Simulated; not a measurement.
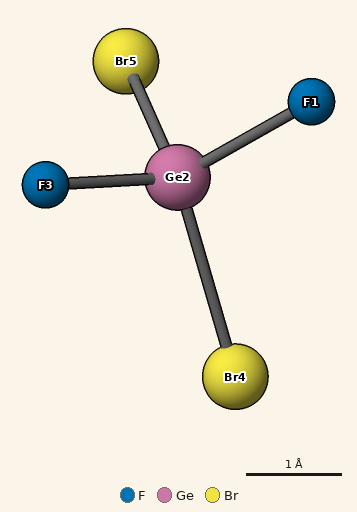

GeBr$_{2}$F$_{2}$ (coarse preliminary run), before the relaxation. Style: ball-and-stick. Shown from a free direction.

The start comes from a force field.

Level of theory: RKS PBE-D4/def2-SVP.

The input:
```yaml
crystal:
  periodic: [false, false, false]
  atoms:
    - {symbol: F, position_ang: [1.288300, -1.321400, 0.454300]}
    - {symbol: Ge, position_ang: [0.013200, -0.062500, 0.113900]}
    - {symbol: F, position_ang: [-0.861400, 0.337300, 1.588300]}
    - {symbol: Br, position_ang: [-1.427000, -0.874900, -1.448400]}
    - {symbol: Br, position_ang: [1.036800, 1.847900, -0.749400]}
basis:
  gaussian: {orbitals: def2-SVP}
hamiltonian: {xc: pbe, dispersion: d4}
relax: {f_tol: 0.03, max_steps: 200}
```

Q: What does the optimiser find from here?

A: After 3 geometry steps the energy has fallen by 3.59 kcal/mol. Largest force component: 1.5 eV/Å at the start, 0.013 eV/Å at the end. The largest move after the best rigid fit is that of F1, 0.11 Å. Largest moves by element: F 0.11 Å, Br 0.07 Å, Ge 0.06 Å. Among the contacts that change: F1–Ge2 1.824 → 1.737 Å, Ge2–Br5 2.333 → 2.281 Å, Ge2–F3 1.760 → 1.737 Å, Ge2–Br4 2.275 → 2.281 Å. Bond angles that change, for instance: Br4–Ge2–Br5 108.4° → 113.9°, F1–Ge2–F3 110.4° → 105.5°.

The structure at the end:

```xyz
5

F     1.2161   -1.2424    0.4638
Ge    0.0233   -0.0457    0.0612
F    -0.8004    0.3074    1.5491
Br   -1.4577   -0.9323   -1.4301
Br    1.0686    1.8394   -0.6853
```

The end point in the same view:

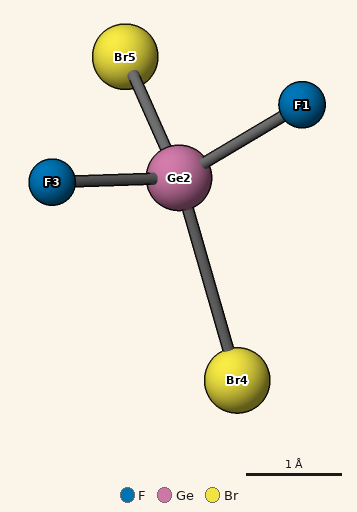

Timing: a run of the calculation behind this (5 atoms in its input) took 7 s on 4 threads of Arm Neoverse V1. Command: `dft run in.yaml --threads 4 --pin off --events-out ev --progress --plain --max-ram 10444MiB`. The host was shared, so the time is rough. The program was a development build.
